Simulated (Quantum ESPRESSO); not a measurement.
# LuSb (invented, zincblende type): band edges, effective masses and transport, part 4 of 5

How do electrons and holes move in LuSb (invented, zincblende type)? Find the band edges, their curvature and the transport coefficients against doping.

Quantum ESPRESSO 7.5; DFT PBEsol, scalar-relativistic, plane waves, PseudoDojo stringent norm-conserving pseudopotentials.

So far, gap on the ground-state mesh (eV): step 2 (a first look on a coarse mesh) 1.33; step 3 (relaxing the structure) 1.45. The relaxed cell has a = 6.748 Å (conventional setting).

**6. Bands along a path**

Eigenvalues along a path through the zone show the dispersion between the points of the mesh.

A path through the symmetry points, for the eye.

Input file bands.in:

```
&CONTROL
  verbosity = 'high'
  calculation = 'bands'
  prefix      = 'x'
  outdir      = './tmp'
  pseudo_dir  = './pseudo'
/
&SYSTEM
  nbnd = 32
  ibrav       = 0
  nat         = 2
  ntyp        = 2
  ecutwfc     = 100.0
  occupations = 'fixed'
/
&ELECTRONS
  diago_full_acc = .true.
  diago_thr_init = 1.0d-9
  conv_thr         = 1.0d-12
  mixing_beta      = 0.7
  electron_maxstep = 100
/
ATOMIC_SPECIES
 Lu    174.9668  Lu.upf
 Sb    121.7600  Sb.upf
CELL_PARAMETERS angstrom
     0.000000000    3.374070134    3.374070134
     3.374070134    0.000000000    3.374070134
     3.374070134    3.374070134    0.000000000
ATOMIC_POSITIONS crystal
 Lu     0.000000000   0.000000000   0.000000000
 Sb     0.250000000   0.250000000   0.250000000
K_POINTS crystal
 50
   0.000000000  0.000000000  0.000000000 1
  -0.062500000 -0.062500000  0.000000000 1
  -0.125000000 -0.125000000  0.000000000 1
  -0.187500000 -0.187500000  0.000000000 1
  -0.250000000 -0.250000000  0.000000000 1
  -0.312500000 -0.312500000  0.000000000 1
  -0.375000000 -0.375000000  0.000000000 1
  -0.437500000 -0.437500000  0.000000000 1
      [... 42 more points cut here ...]
```

Command:

```console
$ OMP_NUM_THREADS=1 mpirun -n 4 pw.x -nk 4 -in bands.in > bands.out
```

Log:

```text
[banner, memory and clock lines left out]
Program PWSCF v.7.5

     Atomic positions and unit cell read from directory:
     ./tmp/x.save/

     Message from routine setup:
     using ibrav=0 with symmetry is DISCOURAGED, use correct ibrav instead

     G-vector sticks info

     bravais-lattice index     =            0
     lattice parameter (alat)  =       9.0171  a.u.
     unit-cell volume          =     518.4286 (a.u.)^3
     number of atoms/cell      =            2
     number of atomic types    =            2
     number of electrons       =        48.00
     number of Kohn-Sham states=           32
     kinetic-energy cutoff     =     100.0000  Ry
     charge density cutoff     =     400.0000  Ry
     Exchange-correlation= PBESOL
                           (   1   4  10   8   0   0   0)

     celldm(1)=   9.017123  celldm(2)=   0.000000  celldm(3)=   0.000000
     celldm(4)=   0.000000  celldm(5)=   0.000000  celldm(6)=   0.000000

     crystal axes: (cart. coord. in units of alat)
               a(1) = (   0.000000   0.707107   0.707107 )
               a(2) = (   0.707107   0.000000   0.707107 )
               a(3) = (   0.707107   0.707107   0.000000 )

     reciprocal axes: (cart. coord. in units 2 pi/alat)
               b(1) = ( -0.707107  0.707107  0.707107 )
               b(2) = (  0.707107 -0.707107  0.707107 )
               b(3) = (  0.707107  0.707107 -0.707107 )

     PseudoPot. # 1 for Lu read from file:
     ./pseudo/Lu.upf
     Pseudo is Norm-conserving + core correction, Zval = 25.0
     Using radial grid of 2008 points,  8 beta functions with:
                l(1) =   0
                l(2) =   0
                l(3) =   1
                l(4) =   1
                l(5) =   2
                l(6) =   2
                l(7) =   3
                l(8) =   3

     PseudoPot. # 2 for Sb read from file:
     ./pseudo/Sb.upf
     Pseudo is Norm-conserving + core correction, Zval = 23.0
     Using radial grid of 1434 points,  6 beta functions with:
                l(1) =   0
                l(2) =   0
                l(3) =   1
                l(4) =   1
                l(5) =   2
                l(6) =   2

     atomic species   valence    mass     pseudopotential
     Lu               25.00   174.96680     Lu( 1.00)
     Sb               23.00   121.76000     Sb( 1.00)

     24 Sym. Ops. (no inversion) found

   Cartesian axes

     site n.     atom                  positions (alat units)
         1        Lu     tau(   1) = (   0.0000000   0.0000000   0.0000000  )
         2        Sb     tau(   2) = (   0.3535534   0.3535534   0.3535534  )

   Crystallographic axes

     site n.     atom                  positions (cryst. coord.)
         1        Lu     tau(   1) = (  0.0000000  0.0000000  0.0000000  )
         2        Sb     tau(   2) = (  0.2500000  0.2500000  0.2500000  )

     number of k points=    50
                       cart. coord. in units 2pi/alat
        k(    1) = (   0.0000000   0.0000000   0.0000000), wk =   0.0400000
        k(    2) = (   0.0000000   0.0000000  -0.0883883), wk =   0.0400000
        k(    3) = (   0.0000000   0.0000000  -0.1767767), wk =   0.0400000
        k(    4) = (  -0.0000000   0.0000000  -0.2651650), wk =   0.0400000
        k(    5) = (   0.0000000   0.0000000  -0.3535534), wk =   0.0400000
        k(    6) = (   0.0000000  -0.0000000  -0.4419417), wk =   0.0400000
        [...]

                       cryst. coord.
        k(    1) = (   0.0000000   0.0000000   0.0000000), wk =   0.0400000
        k(    2) = (  -0.0625000  -0.0625000   0.0000000), wk =   0.0400000
        k(    3) = (  -0.1250000  -0.1250000   0.0000000), wk =   0.0400000
        k(    4) = (  -0.1875000  -0.1875000   0.0000000), wk =   0.0400000
        k(    5) = (  -0.2500000  -0.2500000   0.0000000), wk =   0.0400000
        k(    6) = (  -0.3125000  -0.3125000   0.0000000), wk =   0.0400000
        [...]

     Dense  grid:    70049 G-vectors     FFT dimensions: (  60,  60,  60)

     Dynamical RAM for                 wfc:       4.27 MB

     Dynamical RAM for     wfc (w. buffer):       4.27 MB

     Dynamical RAM for           str. fact:       2.14 MB

     Dynamical RAM for           local pot:       0.00 MB

     Dynamical RAM for          nlocal pot:       6.68 MB

     Dynamical RAM for                qrad:       7.71 MB

     Dynamical RAM for          rho,v,vnew:       8.15 MB

     Dynamical RAM for           G-vectors:       4.54 MB

     Dynamical RAM for          h,s,v(r/c):       0.19 MB

     Dynamical RAM for          <psi|beta>:       0.02 MB

     Dynamical RAM for                 psi:       8.55 MB

     Dynamical RAM for                hpsi:       8.55 MB

     Dynamical RAM for      wfcinit/wfcrot:       8.57 MB

     The potential is recalculated from file :
     ./tmp/x.save/charge-density

     Starting wfcs are   30 randomized atomic wfcs +    2 random wfcs

     Band Structure Calculation
     Davidson diagonalization with overlap

     Computing kpt #:     1  of    13 on this pool

     Computing kpt #:     2  of    13 on this pool

     Computing kpt #:     3  of    13 on this pool

     Computing kpt #:     4  of    13 on this pool

     Computing kpt #:     5  of    13 on this pool

     Computing kpt #:     6  of    13 on this pool

     Computing kpt #:     7  of    13 on this pool

     Computing kpt #:     8  of    13 on this pool

     Computing kpt #:     9  of    13 on this pool

     Computing kpt #:    10  of    13 on this pool

     Computing kpt #:    11  of    13 on this pool

     Computing kpt #:    12  of    13 on this pool

     Computing kpt #:    13  of    13 on this pool

     ethr =  1.00E-09,  avg # of iterations = 24.3

     End of band structure calculation

          k = 0.0000 0.0000 0.0000 (  8801 PWs)   bands (ev):

  -133.7051 -86.7240 -86.7240 -86.7240 -47.8450 -18.7790 -18.7790 -18.7790
   -18.5937 -18.5937 -18.2968 -18.2968 -18.2968  -0.2787   3.5656   3.5656
     3.5656   3.5926   3.5926   3.5926   3.6167   7.6117   7.6117   7.6117
    10.8191  11.2121  11.2121  14.7972  14.7972  14.7972  15.4284  15.4284

          k = 0.0000 0.0000-0.0884 (  8745 PWs)   bands (ev):

  -133.7051 -86.7240 -86.7240 -86.7240 -47.8450 -18.7771 -18.7771 -18.7755
   -18.5937 -18.5936 -18.3011 -18.2990 -18.2990  -0.2459   3.5658   3.5660
     3.5660   3.5922   3.5922   3.5923   3.6169   7.4751   7.6220   7.6220
    11.0215  11.1335  11.2351  14.6277  14.6277  14.7640  15.1158  15.5468

          k = 0.0000 0.0000-0.1768 (  8773 PWs)   bands (ev):

  -133.7051 -86.7240 -86.7240 -86.7240 -47.8450 -18.7717 -18.7717 -18.7652
   -18.5941 -18.5935 -18.3138 -18.3053 -18.3053  -0.1506   3.5662   3.5669
     3.5669   3.5913   3.5913   3.5915   3.6174   7.1513   7.6531   7.6531
    10.8656  11.3022  11.5993  14.2153  14.2338  14.2338  14.9492  15.8370

          k =-0.0000 0.0000-0.2652 (  8772 PWs)   bands (ev):

  -133.7051 -86.7240 -86.7240 -86.7240 -47.8449 -18.7634 -18.7634 -18.7486
   -18.5947 -18.5933 -18.3339 -18.3151 -18.3151  -0.0021   3.5670   3.5683
     3.5683   3.5899   3.5899   3.5903   3.6175   6.7721   7.7050   7.7050
    10.5322  11.4070  12.3477  13.3361  13.7424  13.7424  15.0839  16.2678

     [... levels at further points cut ...]
          k = 0.0000 0.0000-0.7071 (  8744 PWs)   bands (ev):

  -133.7051 -86.7240 -86.7240 -86.7240 -47.8448 -18.7225 -18.7225 -18.6314
   -18.6140 -18.5927 -18.4492 -18.3618 -18.3618   0.7376   3.5746   3.5746
     3.5834   3.5834   3.5847   3.5852   3.5913   5.7061   8.0261   8.0261
     9.4797  10.4629  11.9307  12.0665  12.0665  15.8888  16.1745  18.0855

     XML data file, pseudopotentials, collected wavefunctions
```

It took 32 s on 4 MPI ranks of Arm Neoverse V1, shared host; peak memory 0.09 GiB.

The electronic bands at the labelled points (eV, zero at the Fermi or highest occupied level of the dense run; v1 is the highest filled band, c1 the lowest empty one):

```csv
point,v4,v3,v2,v1,c1,c2,c3,c4
Γ,-4.41,-0.41,-0.41,-0.41,2.79,3.19,3.19,6.77
X,-4.43,-2.32,0.00,0.00,1.45,2.44,3.90,4.04
U,-4.43,-1.94,-0.91,-0.04,1.74,3.08,3.38,4.52
jump to K,-4.43,-1.94,-0.91,-0.04,1.74,3.08,3.38,4.52
Γ,-4.41,-0.41,-0.41,-0.41,2.79,3.19,3.19,6.77
L,-4.42,-2.17,-0.21,-0.21,2.81,3.44,3.44,4.75
W,-4.43,-1.70,-1.21,-0.16,1.71,3.14,3.51,4.21
X,-4.43,-2.32,0.00,0.00,1.45,2.44,3.90,4.04
```

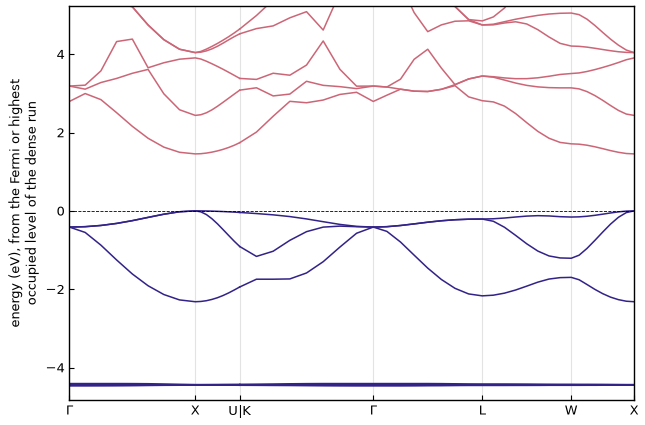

Electronic bands along the path; lines of filled and empty bands in two colours.

The path shows a direct gap of 1.45 eV (valence top at X, conduction bottom at X).

**7. Effective masses**

Central differences along 13 directions give the curvature at each extremum. Two step lengths are used, which the caption names.

bands.in, as its differences from that of step 6:

```diff
@@ -33,11 +33,11 @@
 K_POINTS crystal
- 50
-   0.000000000  0.000000000  0.000000000 1
-  -0.062500000 -0.062500000  0.000000000 1
-  -0.125000000 -0.125000000  0.000000000 1
-  -0.187500000 -0.187500000  0.000000000 1
-  -0.250000000 -0.250000000  0.000000000 1
-  -0.312500000 -0.312500000  0.000000000 1
-  -0.375000000 -0.375000000  0.000000000 1
-  -0.437500000 -0.437500000  0.000000000 1
-      [... 42 more points cut here ...]
+ 106
+   0.000000000 -0.500000000 -0.500000000 1
+   0.000000000 -0.478520002 -0.478520002 1
+   0.021479998 -0.500000000 -0.478520002 1
+   0.021479998 -0.478520002 -0.500000000 1
+   0.015188652 -0.484811348 -0.469622696 1
+  -0.015188652 -0.484811348 -0.500000000 1
+   0.015188652 -0.469622696 -0.484811348 1
+  -0.015188652 -0.500000000 -0.484811348 1
+      [... 98 more points cut here ...]
```

Log:

```text
[banner, memory and clock lines left out]
Program PWSCF v.7.5

     Atomic positions and unit cell read from directory:
     ./tmp/x.save/

     Message from routine setup:
     using ibrav=0 with symmetry is DISCOURAGED, use correct ibrav instead

     G-vector sticks info

     bravais-lattice index     =            0
     lattice parameter (alat)  =       9.0171  a.u.
     unit-cell volume          =     518.4286 (a.u.)^3
     number of atoms/cell      =            2
     number of atomic types    =            2
     number of electrons       =        48.00
     number of Kohn-Sham states=           32
     kinetic-energy cutoff     =     100.0000  Ry
     charge density cutoff     =     400.0000  Ry
     Exchange-correlation= PBESOL
                           (   1   4  10   8   0   0   0)

     celldm(1)=   9.017123  celldm(2)=   0.000000  celldm(3)=   0.000000
     celldm(4)=   0.000000  celldm(5)=   0.000000  celldm(6)=   0.000000

     crystal axes: (cart. coord. in units of alat)
               a(1) = (   0.000000   0.707107   0.707107 )
               a(2) = (   0.707107   0.000000   0.707107 )
               a(3) = (   0.707107   0.707107   0.000000 )

     reciprocal axes: (cart. coord. in units 2 pi/alat)
               b(1) = ( -0.707107  0.707107  0.707107 )
               b(2) = (  0.707107 -0.707107  0.707107 )
               b(3) = (  0.707107  0.707107 -0.707107 )

     PseudoPot. # 1 for Lu read from file:
     ./pseudo/Lu.upf
     Pseudo is Norm-conserving + core correction, Zval = 25.0
     Using radial grid of 2008 points,  8 beta functions with:
                l(1) =   0
                l(2) =   0
                l(3) =   1
                l(4) =   1
                l(5) =   2
                l(6) =   2
                l(7) =   3
                l(8) =   3

     PseudoPot. # 2 for Sb read from file:
     ./pseudo/Sb.upf
     Pseudo is Norm-conserving + core correction, Zval = 23.0
     Using radial grid of 1434 points,  6 beta functions with:
                l(1) =   0
                l(2) =   0
                l(3) =   1
                l(4) =   1
                l(5) =   2
                l(6) =   2

     atomic species   valence    mass     pseudopotential
     Lu               25.00   174.96680     Lu( 1.00)
     Sb               23.00   121.76000     Sb( 1.00)

     24 Sym. Ops. (no inversion) found

   Cartesian axes

     site n.     atom                  positions (alat units)
         1        Lu     tau(   1) = (   0.0000000   0.0000000   0.0000000  )
         2        Sb     tau(   2) = (   0.3535534   0.3535534   0.3535534  )

   Crystallographic axes

     site n.     atom                  positions (cryst. coord.)
         1        Lu     tau(   1) = (  0.0000000  0.0000000  0.0000000  )
         2        Sb     tau(   2) = (  0.2500000  0.2500000  0.2500000  )

     number of k points=   106
                       cart. coord. in units 2pi/alat
        k(    1) = (  -0.7071068   0.0000000   0.0000000), wk =   0.0188679
        k(    2) = (  -0.6767295  -0.0000000   0.0000000), wk =   0.0188679
        k(    3) = (  -0.7071068   0.0303773   0.0000000), wk =   0.0188679
        k(    4) = (  -0.7071068   0.0000000   0.0303773), wk =   0.0188679
        k(    5) = (  -0.6856268   0.0214800   0.0000000), wk =   0.0188679
        k(    6) = (  -0.6856268  -0.0214800   0.0000000), wk =   0.0188679
        [...]

                       cryst. coord.
        k(    1) = (   0.0000000  -0.5000000  -0.5000000), wk =   0.0188679
        k(    2) = (   0.0000000  -0.4785200  -0.4785200), wk =   0.0188679
        k(    3) = (   0.0214800  -0.5000000  -0.4785200), wk =   0.0188679
        k(    4) = (   0.0214800  -0.4785200  -0.5000000), wk =   0.0188679
        k(    5) = (   0.0151887  -0.4848113  -0.4696227), wk =   0.0188679
        k(    6) = (  -0.0151887  -0.4848113  -0.5000000), wk =   0.0188679
        [...]

     Dense  grid:    70049 G-vectors     FFT dimensions: (  60,  60,  60)

     Dynamical RAM for                 wfc:       4.27 MB

     Dynamical RAM for     wfc (w. buffer):       4.27 MB

     Dynamical RAM for           str. fact:       2.14 MB

     Dynamical RAM for           local pot:       0.00 MB

     Dynamical RAM for          nlocal pot:       6.68 MB

     Dynamical RAM for                qrad:       7.71 MB

     Dynamical RAM for          rho,v,vnew:       8.15 MB

     Dynamical RAM for           G-vectors:       4.54 MB

     Dynamical RAM for          h,s,v(r/c):       0.19 MB

     Dynamical RAM for          <psi|beta>:       0.02 MB

     Dynamical RAM for                 psi:       8.55 MB

     Dynamical RAM for                hpsi:       8.55 MB

     Dynamical RAM for      wfcinit/wfcrot:       8.57 MB

     The potential is recalculated from file :
     ./tmp/x.save/charge-density

     Starting wfcs are   30 randomized atomic wfcs +    2 random wfcs

     Band Structure Calculation
     Davidson diagonalization with overlap

     Computing kpt #:     1  of    27 on this pool

     Computing kpt #:     2  of    27 on this pool

     Computing kpt #:     3  of    27 on this pool

     Computing kpt #:     4  of    27 on this pool

     Computing kpt #:     5  of    27 on this pool

     Computing kpt #:     6  of    27 on this pool

     Computing kpt #:     7  of    27 on this pool

     Computing kpt #:     8  of    27 on this pool

     Computing kpt #:     9  of    27 on this pool

     Computing kpt #:    10  of    27 on this pool

     Computing kpt #:    11  of    27 on this pool

     Computing kpt #:    12  of    27 on this pool

     Computing kpt #:    13  of    27 on this pool

     Computing kpt #:    14  of    27 on this pool

     Computing kpt #:    15  of    27 on this pool

     Computing kpt #:    16  of    27 on this pool

[...]
Computing kpt #:    20  of    27 on this pool

     Computing kpt #:    21  of    27 on this pool

     Computing kpt #:    22  of    27 on this pool

     Computing kpt #:    23  of    27 on this pool

     Computing kpt #:    24  of    27 on this pool

     Computing kpt #:    25  of    27 on this pool

     Computing kpt #:    26  of    27 on this pool

     Computing kpt #:    27  of    27 on this pool

     ethr =  1.00E-09,  avg # of iterations = 28.0

     End of band structure calculation

          k =-0.7071 0.0000 0.0000 (  8744 PWs)   bands (ev):

  -133.7051 -86.7240 -86.7240 -86.7240 -47.8448 -18.7225 -18.7225 -18.6314
   -18.6140 -18.5927 -18.4492 -18.3618 -18.3618   0.7376   3.5746   3.5746
     3.5834   3.5834   3.5847   3.5852   3.5913   5.7061   8.0261   8.0261
     9.4797  10.4629  11.9307  12.0665  12.0665  15.8888  16.1745  18.0855

          k =-0.6767-0.0000 0.0000 (  8760 PWs)   bands (ev):

  -133.7051 -86.7240 -86.7240 -86.7240 -47.8448 -18.7228 -18.7228 -18.6338
   -18.6126 -18.5927 -18.4481 -18.3614 -18.3614   0.7319   3.5745   3.5745
     3.5835   3.5835   3.5837   3.5853   3.5926   5.7116   8.0232   8.0232
     9.4845  10.4801  11.9268  12.0767  12.0767  15.8527  16.1693  18.0887

          k =-0.7071 0.0304 0.0000 (  8756 PWs)   bands (ev):

  -133.7051 -86.7240 -86.7240 -86.7240 -47.8448 -18.7227 -18.7225 -18.6309
   -18.6140 -18.5927 -18.4496 -18.3618 -18.3616   0.7375   3.5746   3.5746
     3.5825   3.5834   3.5852   3.5857   3.5913   5.7123   8.0052   8.0227
     9.4849  10.4795  11.9048  12.0692  12.1011  15.8897  16.1703  18.0575

          k =-0.7071 0.0000 0.0304 (  8756 PWs)   bands (ev):

  -133.7051 -86.7240 -86.7240 -86.7240 -47.8448 -18.7227 -18.7225 -18.6309
   -18.6140 -18.5927 -18.4496 -18.3618 -18.3616   0.7375   3.5746   3.5746
     3.5825   3.5834   3.5852   3.5857   3.5913   5.7123   8.0052   8.0227
     9.4849  10.4795  11.9048  12.0692  12.1011  15.8897  16.1703  18.0575

     [... levels at further points cut ...]
          k =-0.6720-0.0351-0.0351 (  8771 PWs)   bands (ev):

  -133.7051 -86.7240 -86.7240 -86.7240 -47.8448 -18.7234 -18.7231 -18.6333
   -18.6121 -18.5927 -18.4489 -18.3613 -18.3608   0.7301   3.5745   3.5745
     3.5813   3.5835   3.5853   3.5855   3.5930   5.7297   7.9619   8.0204
     9.5009  10.5263  11.8708  12.1083  12.1369  15.8429  16.1554  18.0124

     XML data file, pseudopotentials, collected wavefunctions
```

The job ended after 60 s (4 MPI ranks; peak memory 0.09 GiB; 4 min of CPU time).

This step gave:

| Property | Result |
| --- | --- |
| gap | 1.454 eV |
| least direct gap at the extrema | 1.454 eV |

Principal masses from central differences at 0.008 and 0.03 1/Å; none where several bands meet, where no mass tensor could be fitted or where the gap at the point is too small for a parabola; 0.04 and 0.08 1/Å away from Γ, extrapolated to zero step, since the plane-wave count jumps with k. Band extrema:

```csv
band,point,k1,k2,k3,valleys in the zone,degeneracy,E - E_VBM (eV),direct gap there (eV),m1 (m_e),m2 (m_e),m3 (m_e),DOS mass of one valley (m_e),conductivity mass (m_e),non-parabolicity (1/eV)
conduction,X,0,0.5,0.5,3,1,1.454,1.454,1.18,1.18,1.28,1.21,1.21,-
valence,X,0,0.5,0.5,3,2,0,1.454,-,-,-,-,-,-
```

Cartesian directions of the cell. Directional masses, by row:

```csv
band,point,branch from the edge,offset from the edge (eV),m along 100 (m_e),m along 010 (m_e),m along 001 (m_e),m along 110 (m_e),m along 101 (m_e),m along 011 (m_e),m along 111 (m_e)
conduction,X,1,0,1.28,1.18,1.18,1.22,1.22,1.18,1.21
valence,X,1,0,2.13,1.81,1.81,1.96,1.96,8.43,4.25
valence,X,2,0,2.13,0.29,0.29,0.51,0.51,0.258,0.364
```

Band alignment, in eV, zero at the valence-band maximum:

```csv
,energy (eV)
conduction X,1.45
valence X,0.00
valence X,0.00
```

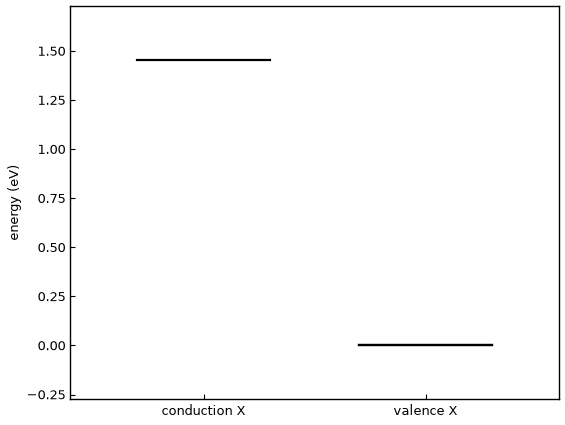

Band alignment.

The refined gap is 1.454 eV, within a few meV of the value on the ground-state mesh. Spin–orbit coupling is left out, and with these heavy atoms it can move the edges and change the masses.

(Part 4 of 5 ends here.)

[Launcher and loader lines and one remark on files are left out of these logs.]

[Logs are printed without paths, hosts, clocks, repeated set-up lines and the standing remarks that a program may print on its own settings, such as how far it seeks lower states.]

[Hosts, paths, dates, database ids (printed as entryN), source tags and the programs' standing remarks are cut or masked in the printed files.]
